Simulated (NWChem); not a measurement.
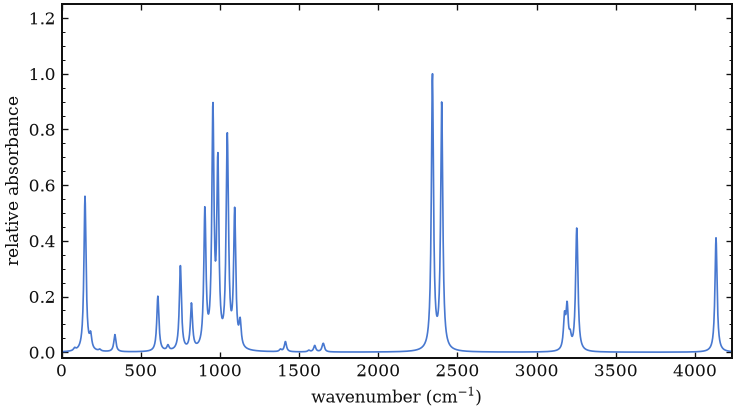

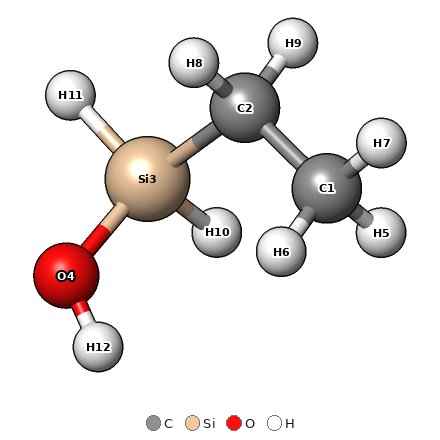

Infrared spectrum of C₂H₈OSi, SMILES CC[SiH2]O. Unscaled harmonic wavenumbers and double-harmonic intensities, HF/6-31G(d) in NWChem, at a geometry relaxed at this level, isolated molecule. Lorentzian lines of 16 cm⁻¹ full width. Close modes add up in the curve.

**Which is the highest mode?**

4132.8 cm⁻¹ (102.3 km/mol).

**List the modes.**

```tsv
cm⁻¹	km/mol
82.8	2.2
148.3	138.8
184.1	12.1
241.6	1.4
337.1	15.3
608.4	49.4
672.2	4.6
750.8	75.7
820.6	40.7
905.4	123.0
955.9	209.4
987.1	160.4
1045.5	147.4
1050.8	55.7
1093.6	120.8
1127.9	21.9
1382.3	2.0
1413.8	9.1
1561.3	1.3
1598.8	5.7
1649.2	3.0
1654.4	5.4
2342.0	246.0
2400.9	220.3
3176.1	28.1
3192.6	37.1
3212.2	9.6
3251.8	67.0
3256.1	50.7
4132.8	102.3
```

Caveats: double-zeta basis; one conformer of a flexible molecule; Hartree-Fock puts harmonic wavenumbers well above measured bands, often by about a tenth and by far more where static correlation matters.

Time and hardware: the NWChem run behind this (12 atoms in its input) needed 4.2 min of wall time on one thread of AMD EPYC 7R43 (Zen 3). Launch command: `nwchem c2h8osi.nw > c2h8osi.out`. The host was shared with other jobs, which can slow a run.
